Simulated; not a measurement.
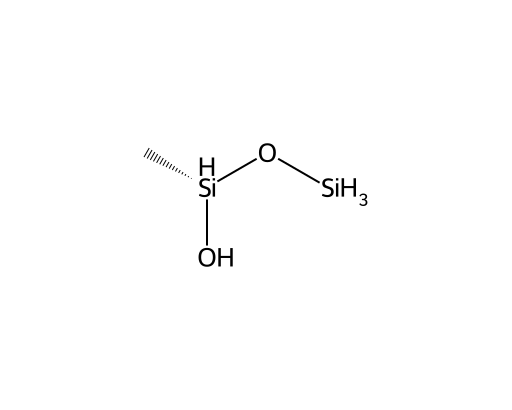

Simulated data, not a measurement (program: the program).

A structural formula.

Question: Give its SMILES.

Answer: C[Si@@H](O)O[SiH3]

Question: Give the formula, hydrogens included.

Answer: CH8O2Si2.

Question: An optimisation with PBE0-D4/def2-TZVP gave a structure of which point group?

Answer: C1.

Timing: the PBE0-D4/def2-TZVP relaxation behind this (13 atoms in its input) took 51 s of wall time on one NVIDIA H100 GPU, with 2 threads of AMD EPYC 7R13. The host and GPU were shared, so the time is rough. The program was a development build.
